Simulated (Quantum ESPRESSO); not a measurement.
# Band structures of TiSeS and ZrSeS

TiSeS and ZrSeS in single layers of one structure, both computed with PBE in Quantum ESPRESSO. They differ in one element alone, Ti and Zr, which stand in one column of the periodic table. Each panel has its zero at its own valence-band top.

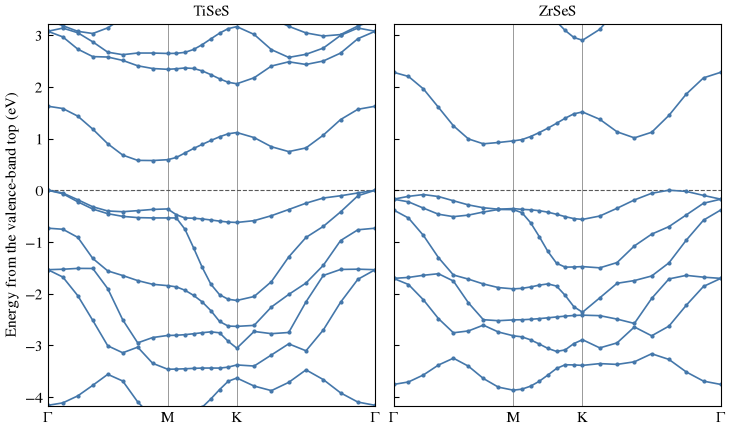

| compound | a (Å) | gap on the path (eV) | kind | valence top | conduction bottom |
| --- | --- | --- | --- | --- | --- |
| TiSeS | 3.42 | 0.57 | indirect | Γ | between M and Γ (about 13 % of the way from M) |
| ZrSeS | 3.64 | 0.90 | indirect | between Γ and K (about 37 % of the way from Γ) | between M and Γ (about 25 % of the way from M) |

From TiSeS to ZrSeS the gap rises, from 0.57 to 0.90 eV. Both gaps are indirect on this path. Spin–orbit coupling is left out, which matters most for the heaviest of them.

Measured cost of this study's runs, whether or not they are used above (Quantum ESPRESSO's pw.x, PBE, 3 atoms, cutoff 104 Ry), on shared hosts:

| run | formula | k-mesh | hardware | wall time |
| --- | --- | --- | --- | --- |
| SCF | TiSeS | 12×12×1 | 4 MPI ranks of Arm Neoverse V1 | 60 s |
| bands at fixed density | TiSeS | – | 4 MPI ranks of Arm Neoverse V1 | 19 s |
| SCF | ZrSeS | 9×9×1 | 4 MPI ranks of Arm Neoverse V2 | 30 s |
| bands at fixed density | ZrSeS | – | 4 MPI ranks of Arm Neoverse V2 | 16 s |

Each time is that of one step. Some steps read the files of earlier runs, which need not all be listed here.

[This study's Quantum ESPRESSO runs used version 7.5.]
